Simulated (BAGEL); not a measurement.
**FCI/3-21G (density fitting with cc-pvqz-jkfit) run of SiH (SMILES [SiH])**

Aim: the vertical doublet–quartet gap of SiH at FCI/3-21G (density fitting with cc-pvqz-jkfit), from 2 runs. 

The calculation is run with BAGEL 1.2.2.

9 further runs of the same task are left out: 2 that didn't finish, 7 set aside as unsound or not needed.

## (1) The structure to begin with

The species is SiH (2 atoms), meant as a doublet with charge 0. SMILES: `[SiH]`. The shape is that of a PBE0-D4/def2-TZVP optimisation.

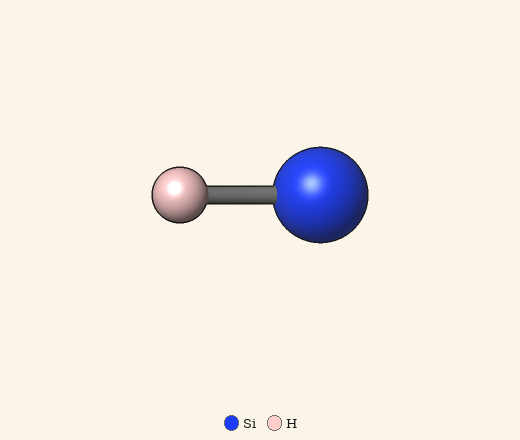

The structure, seen from a chosen angle (silicon blue, hydrogen pink).

## (2) The energy at FCI/3-21G (density fitting with cc-pvqz-jkfit)

calc.json

```json
{ "bagel": [

{
  "title": "molecule",
  "basis": "3-21g",
  "df_basis": "cc-pvqz-jkfit",
  "angstrom": true,
  "geometry": [
    { "atom": "Si", "xyz": [    0.000000,    0.000000,   -0.007580 ] },
    { "atom": "H", "xyz": [    0.000000,    0.000000,    1.524140 ] }
  ]
},
{
  "title": "hf",
  "charge": 1
},
{
  "title": "fci",
  "nstate": 1,
  "ncore": 5,
  "nspin": 1
}

]}
```

Command:

```bash
$ BAGEL_NUM_THREADS=1 BAGEL calc.json > calc.out
```

Standard output:

```text
* using 1 threads per process

  ===============================================================
  ===============================================================

  *** Geometry ***

  { "atom" : "Si", "xyz" : [      0.000000,      0.000000,     -0.014324 ] },
  { "atom" : "H", "xyz" : [      0.000000,      0.000000,      2.880207 ] },

  Number of auxiliary basis functions:      199

  Since a DF basis is specified, we compute 2- and 3-index integrals:
    o Being stored without compression. Storage requirement is 0.000 GB

  Number of basis functions:       15
  Number of electrons      :       15

    * METHOD: MOLECULE                             0.02

  *** RHF ***

  === Nuclear Repulsion ===
     4.8367070675

      * DIIS with orbital gradients will be used.

  === RHF iteration (3-21g) ===
      0       -287.60469715          0.01664547           0.00
      1       -287.62975051          0.00337072           0.00
      2       -287.63032902          0.00053529           0.00
      3       -287.63035528          0.00007374           0.00
      4       -287.63035622          0.00000736           0.00
      5       -287.63035623          0.00000081           0.00
      6       -287.63035623          0.00000011           0.00
      7       -287.63035623          0.00000000           0.00
    * SCF iteration converged.

    * Permanent dipole moment:
           (    0.000000,     0.000000,    -0.195922) a.u.

    * METHOD: HF                                   0.02

  ---------------------------
        FCI calculation
  ---------------------------

  Performs exactly the same way as Knowles & Handy 1984 CPL

  o alpha-beta strings
      length:           165
  o size of the space
      determinant space:  5400
      spin-adapted space: 3300

  o single displacement lists (alpha)
      length:          2880
  o single displacement lists (beta)
      length:           810
 Constructing space of all determinants that can formed by removing 1 electron from 3 alpha and 2 beta electrons.

 Space is made up of 4 determinants.
  o forming links

     guess   0:   closed 11........           open ..1.......

  === FCI iteration ===

      0  0      -287.89220339     3.63e-03      0.00
      1  0      -287.94874494     1.14e-03      0.00
      2  0      -287.95294760     2.60e-04      0.00
      3  0      -287.95316887     7.42e-05      0.00
      4  0      -287.95318835     2.03e-05      0.00
      5  0      -287.95318961     4.41e-06      0.00
      6  0      -287.95318968     1.19e-06      0.00
      7  0      -287.95318969     3.37e-07      0.00
      8  0      -287.95318969     8.61e-08      0.00
      9  0      -287.95318969     2.02e-08      0.00
     10  0      -287.95318969     5.16e-09      0.00
     11  0      -287.95318969     1.35e-09      0.00
     12  0      -287.95318969     3.71e-10      0.00
     13  0 *    -287.95318969     9.55e-11      0.00

     * ci vector, state   0, <S^2> = 0.7500
       22a.......    -0.9664946790
       2.a.2.....    -0.0931387607
       2.a2......    -0.0834892419
       2aa...b...    -0.0753661615
       2ba...a...     0.0698482423
       .2a2......    -0.0635694092
       aba2......     0.0593666788
       baa2......     0.0558182424
       b2a..a....     0.0522418146

    * METHOD: FCI                                  0.04

  ===============================================================
```

It took 0.24 s on 1 thread of Arm Neoverse V2, shared host.

## (3) The quartet

job.json

```json
{ "bagel": [

{
  "title": "molecule",
  "basis": "3-21g",
  "df_basis": "cc-pvqz-jkfit",
  "angstrom": true,
  "geometry": [
    { "atom": "Si", "xyz": [    0.000000,    0.000000,   -0.007580 ] },
    { "atom": "H", "xyz": [    0.000000,    0.000000,    1.524140 ] }
  ]
},
{ "title": "hf", "charge": 1 },
{ "title": "fci", "nstate": 1, "ncore": 5, "nspin": 3 }

]}
```

Command:

```bash
$ BAGEL_NUM_THREADS=1 BAGEL job.json > job.out
```

Standard output:

```text
* using 1 threads per process

  ===============================================================
  ===============================================================

  *** Geometry ***

  { "atom" : "Si", "xyz" : [      0.000000,      0.000000,     -0.014324 ] },
  { "atom" : "H", "xyz" : [      0.000000,      0.000000,      2.880207 ] },

  Number of auxiliary basis functions:      199

  Since a DF basis is specified, we compute 2- and 3-index integrals:
    o Being stored without compression. Storage requirement is 0.000 GB

  Number of basis functions:       15
  Number of electrons      :       15

    * METHOD: MOLECULE                             0.02

  *** RHF ***

  === Nuclear Repulsion ===
     4.8367070675

      * DIIS with orbital gradients will be used.

  === RHF iteration (3-21g) ===
      0       -287.60469715          0.01664547           0.00
      1       -287.62975051          0.00337072           0.00
      2       -287.63032902          0.00053529           0.00
      3       -287.63035528          0.00007374           0.00
      4       -287.63035622          0.00000736           0.00
      5       -287.63035623          0.00000081           0.00
      6       -287.63035623          0.00000011           0.00
      7       -287.63035623          0.00000000           0.00
    * SCF iteration converged.

    * Permanent dipole moment:
           (    0.000000,     0.000000,    -0.195922) a.u.

    * METHOD: HF                                   0.02

  ---------------------------
        FCI calculation
  ---------------------------

  Performs exactly the same way as Knowles & Handy 1984 CPL

  o alpha-beta strings
      length:           220
  o size of the space
      determinant space:  2100
      spin-adapted space: 1848

  o single displacement lists (alpha)
      length:          5880
  o single displacement lists (beta)
      length:           100
 Constructing space of all determinants that can formed by removing 1 electron from 4 alpha and 1 beta electrons.

 Space is made up of 4 determinants.
  o forming links

     guess   0:   closed 1.........           open .111......

  === FCI iteration ===

      0  0      -287.85488735     5.20e-03      0.00
      1  0      -287.90566001     1.82e-03      0.00
      2  0      -287.91066010     4.58e-04      0.00
      3  0      -287.91104842     1.59e-04      0.00
      4  0      -287.91109987     6.01e-05      0.00
      5  0      -287.91110505     1.50e-05      0.00
      6  0      -287.91110541     4.28e-06      0.00
      7  0      -287.91110544     9.67e-07      0.00
      8  0      -287.91110544     1.75e-07      0.00
      9  0      -287.91110544     3.68e-08      0.00
     10  0      -287.91110544     7.04e-09      0.00
     11  0      -287.91110544     1.43e-09      0.00
     12  0      -287.91110544     2.41e-10      0.00
     13  0 *    -287.91110544     4.06e-11      0.00

     * ci vector, state   0, <S^2> = 3.7500
       2aaa......    -0.9593328509
       a2aa......     0.1822542640
       abaaa.....     0.0887971983
       baaa.a....    -0.0578707282
       aaaa.b....     0.0507846161
       .aaa2.....    -0.0506641882

    * METHOD: FCI                                  0.04

  ===============================================================
```

It took 0.24 s on 1 thread of Arm Neoverse V2, shared host.

## (4) Summary of results

At FCI/3-21G (density fitting with cc-pvqz-jkfit), 5 core orbitals frozen:

```
                                        quantity          value
                           doublet: total energy  -287.95319 Eh
                           quartet: total energy  -287.91111 Eh
vertical energy of the quartet above the doublet       1.145 eV
```

**Reading.** At this shape the quartet lies 1.15 eV (26 kcal/mol) above the doublet.
